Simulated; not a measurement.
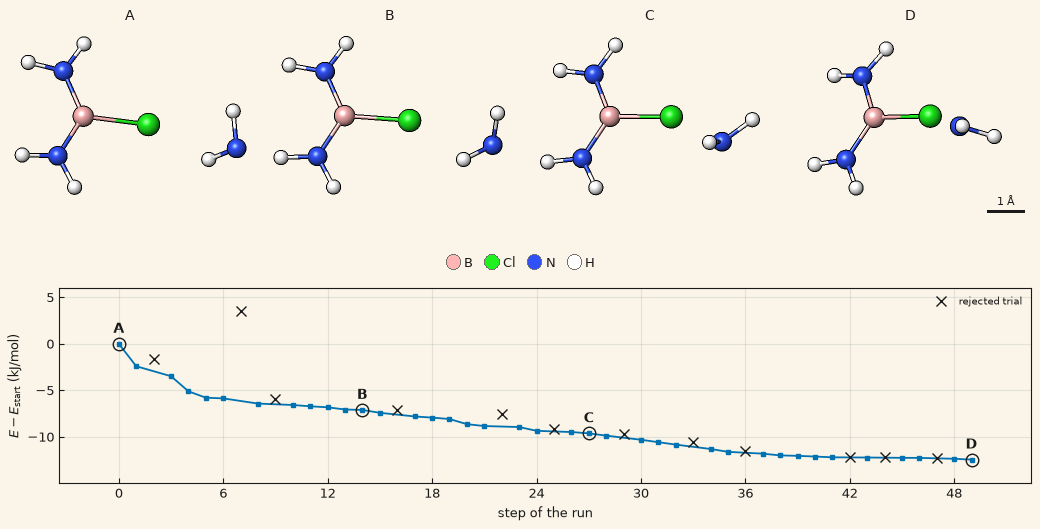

Frames of a relaxation of BN3H6Cl (multiplicity 2), marked on the history of the run. A ball-and-stick model, seen at a tilt.

The run was meant to prepare an end point of a later path (reaction) calculation, from a guessed geometry; whether the relaxed structure still is that end point isn't judged here.

These are results of an electronic-structure code, UKS PBE0-D4/def2-SVP, not measurements. (collinear spin; force threshold 0.03 eV/Å; at most 50 steps)

Describe the path.

Answer. The relaxation stopped without meeting its thresholds, so the last structure isn't shown to be converged. It used up its limit of 50 steps. An N atom moves most after the best rigid fit: 1.75 Å. By element the largest moves are N 1.75 Å, H 1.67 Å, Cl 1.51 Å, B 0.41 Å. Near-neighbour distances that change, for instance: B–Cl 1.838 → 1.807 Å. Over 37 accepted moves (49 points after the start) the energy falls by 12.4 kJ/mol. The largest force component goes from 0.8 to 0.062 eV/Å. The line search rejected the trial steps at points 2, 7, 9, 16, 22, 25, 29, 33 and more of the run, counted from 0. The forces were under the threshold at step 8 (counted from 0), but the run went on from there. From step 0 to 14: an N atom moves most (0.68 Å), energy −7.11 kJ/mol. From step 14 to 27: an N atom moves most (0.84 Å), energy −2.51 kJ/mol. From step 27 to 49: an N atom moves most (0.77 Å), energy −2.83 kJ/mol.

Limits of the set-up: the start holds two separate molecules, 2.8 Å apart at their closest, whose relative position is a soft coordinate.

Run time: the PBE0-D4/def2-SVP relaxation behind this (11 atoms in its input) lasted 97 s of wall time on 4 threads of Arm Neoverse V2, with a peak memory of 0.31 GiB. The command was `dft run input.yaml --threads 4 --pin off --max-ram 5120MiB --backend cpu --events-out ev --progress --plain --runs-dir out`. The host was shared, and the program was a development build.
